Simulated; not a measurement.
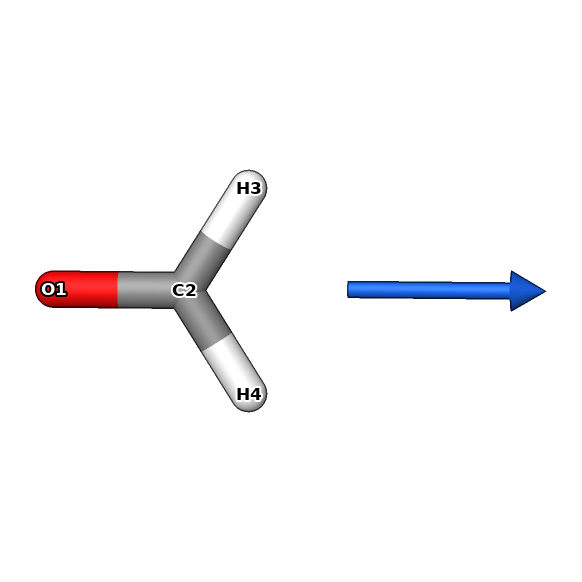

The arrow beside the molecule shows the direction of the dipole moment, from the negative to the positive end (its length means nothing). The geometry was computed by an optimisation with PBE0-D4/def2-TZVP. Method: RKS PBE0-D4/def2-TZVP.

Question: Estimate the dipole moment.

Answer: 2.31 D; it points from the side of O1 to the side of H3, H4 (the outermost atoms at the two ends).

Time and hardware: the PBE0-D4/def2-TZVP relaxation behind this (4 atoms in its input) took 2 s of wall time on 4 threads (processor not recorded). The program was a development build.
